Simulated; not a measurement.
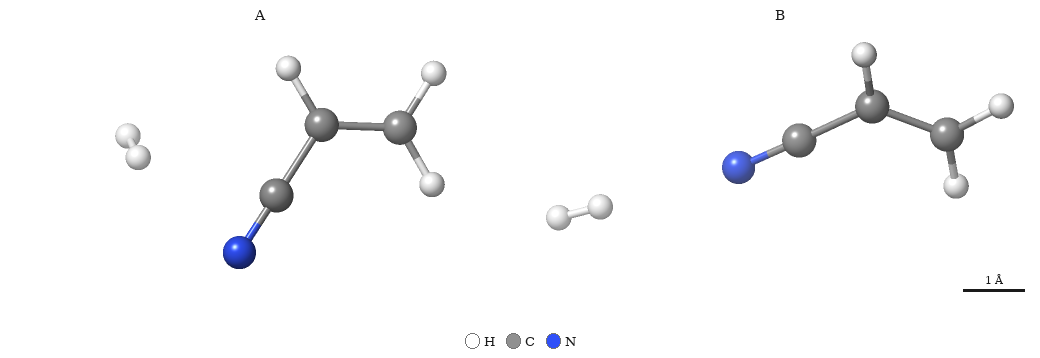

Two geometries of C3H5N (coarse preliminary run), drawn at one scale. One is the start of a relaxation, the other its converged end. The picture is a ball-and-stick view, seen at a tilt.

All numbers below come from an electronic-structure code, RKS PBE-D4/def2-SVP. (force threshold 0.03 eV/Å; at most 250 steps)

### Which one is relaxed?

Structure B is the relaxed one. The energy falls by 3.18 kcal/mol in 38 accepted moves (42 points after the start). Largest force component: 2.5 eV/Å at the start, 0.021 eV/Å at the end. The line search rejected the trial steps at points 25, 30, 32, 39 of the run, counted from 0. The forces were under the threshold at step 29 (counted from 0), but the run went on from there. An H atom moves most after the best rigid fit: 1.99 Å. By element the largest moves are H 1.99 Å, N 1.90 Å, C 1.07 Å. Among the contacts that change: C–N 1.147 → 1.174 Å, C–C 1.328 → 1.351 Å, C–H 1.083 → 1.104 Å, C–C 1.411 → 1.430 Å. Cost: 12 s on 4 threads of Intel Xeon 6975P-C, with other jobs on the host.

Limits of the set-up: the start holds two separate molecules, 2.9 Å apart at their closest, whose relative position is a soft coordinate.
